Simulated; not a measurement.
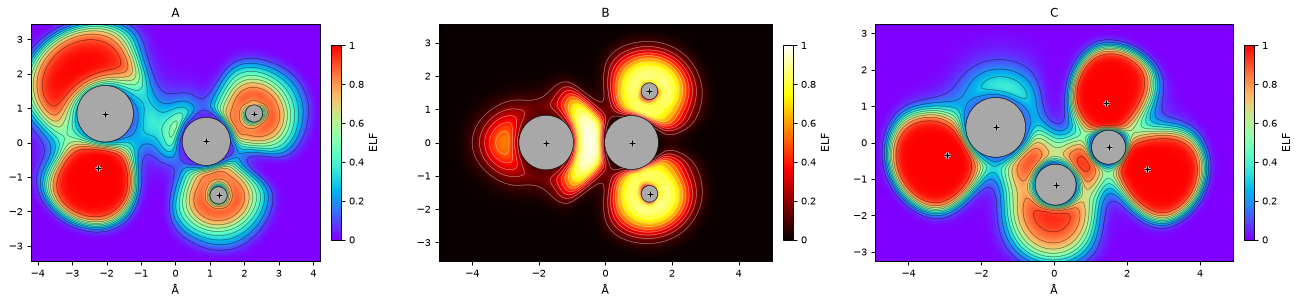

The ELF of 3 systems, each on a plane through atoms (crosses mark nuclei in the plane; grey discs cover the cores).

These are results of an electronic-structure code, isolated molecule in a Gaussian basis; Kohn-Sham density functional theory, functional PBE0, not measurements.

System 1: AlF$_{3}$GeH (charge +1), the plane of atoms F3, Al1 and F4. Geometry: B3LYP-D3(BJ)/6-311G**.

```yaml
atoms:
  - { symbol: Al, position_ang: [-0.3739, 2.0334, -0.4706] }
  - { symbol: F, position_ang: [-3.0902, -0.0991, -1.3215] }
  - { symbol: F, position_ang: [-0.2801, 3.1883, -1.6220] }
  - { symbol: F, position_ang: [-0.0239, 1.7663, 1.1024] }
  - { symbol: Ge, position_ang: [-1.3809, -0.0957, -1.4867] }
  - { symbol: H, position_ang: [-1.0045, -1.4024, -2.2061] }
```

System 2: CH$_{3}$F$_{3}$GeSi, the plane of atoms F3, Si6 and F4. Geometry: B3LYP-D3(BJ)/def2-SVP.

```xyz
9

C     0.9141    2.5206   -0.0495
F    -1.0961    0.7180   -0.6313
F     0.4077    0.0473    1.3678
F    -1.3768    1.9046    1.6434
Ge    0.8258    2.1635   -2.0695
Si   -0.2662    1.3123    0.6434
H     1.6209    0.7779   -1.9161
H     1.9238    2.3258    0.3459
H     0.6112    3.5524    0.1821
```

System 3: BGeH$_{5}$S, the plane of atoms S3, B1 and H4. Geometry: PBE-D3(BJ)/def2-SVP.

```xyz
8

B    -2.3010   -0.9688   -0.1206
Ge    0.3099   -0.3480    1.5202
S    -1.0605    0.3081   -0.1728
H    -3.1917   -0.8745   -0.9399
H    -2.2593   -1.8785    0.6842
H     0.8496   -1.7631    1.2023
H    -0.4961   -0.3461    2.8413
H     1.4621    0.6849    1.5742
```

Which map belongs to which system?

Panel A is system 2, CH$_{3}$F$_{3}$GeSi: the plane holds F, Ge, Si and H. Si–F (1.61 Å): the ELF peaks at about 0.85 in the valence shell of F, 0.6 Å from its nucleus, and is about 0.50 at the midpoint. Panel B is system 1, AlF$_{3}$GeH: the plane holds Al, F and Ge. Al–F (1.63 Å): the ELF peaks at about 0.85 in the valence shell of F, 0.6 Å from its nucleus, and is about 0.25 at the midpoint. Panel C is system 3, BGeH$_{5}$S: the plane holds B, Ge, S and H. B–S (1.78 Å): the ELF peaks at about 0.90 between the atoms, as expected for a covalent bond.

Time and hardware: 3 timed runs behind this (inputs of 6 to 9 atoms) took 3 to 6.6 s of wall time each, on 2 threads of Intel Xeon 6975P-C (Granite Rapids). Launch command: `dft run input.yaml --threads 2 --pin off --max-ram 4350MiB --events-out events.jsonl --progress --plain --runs-dir runs`. The hosts were shared with other jobs. The program was a development build.
